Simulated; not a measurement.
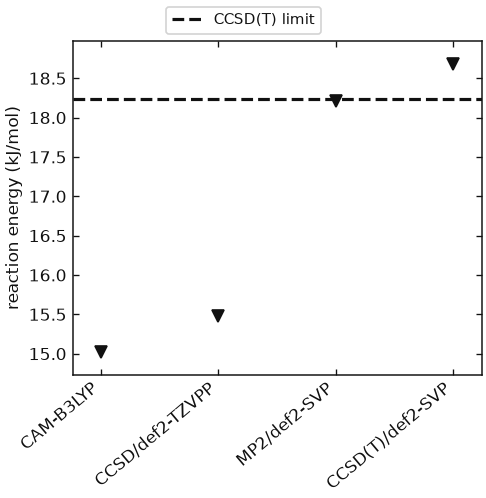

Electronic reaction energy of B₂SiH₄S (B[SiH]1BS1) + CH₆SSeSi (SC[SiH2][SeH]) → BSiH₃SeS ([SeH][SiH]1BS1) + CH₇BSSi (B[SiH2]CS) (SMILES in brackets) at several levels (functionals in def2-TZVPP unless a basis is named), isolated molecules at PBE0-D4 triple-zeta geometries, minima by their frequencies, no zero-point or thermal terms. The line is frozen-core CCSD(T) at the basis limit (MP2 extrapolated from triple and quadruple zeta, plus CCSD(T) less MP2 in a smaller set). The distance of CCSD/def2-TZVPP, MP2/def2-SVP and CCSD(T)/def2-SVP to the limit includes basis error.

Question: Which level comes closest to the line (CCSD(T) limit), and which misses most?

Answer: Closest MP2/def2-SVP (18.2 kJ/mol), against 18.2 kJ/mol; farthest CAM-B3LYP (15.0 kJ/mol).

Question: Give the values.

Answer:
```tsv
level	kJ/mol	less CCSD(T) limit
CAM-B3LYP	15.0	−3.2
CCSD/def2-TZVPP	15.5	−2.8
MP2/def2-SVP	18.2	0.0
CCSD(T)/def2-SVP	18.7	0.4
CCSD(T) limit	18.2	0.0
```

Note: no scalar relativity up to krypton; outer-core shells are correlated without core-valence functions, which makes the correlated values less sure; one conformer of each flexible molecule.
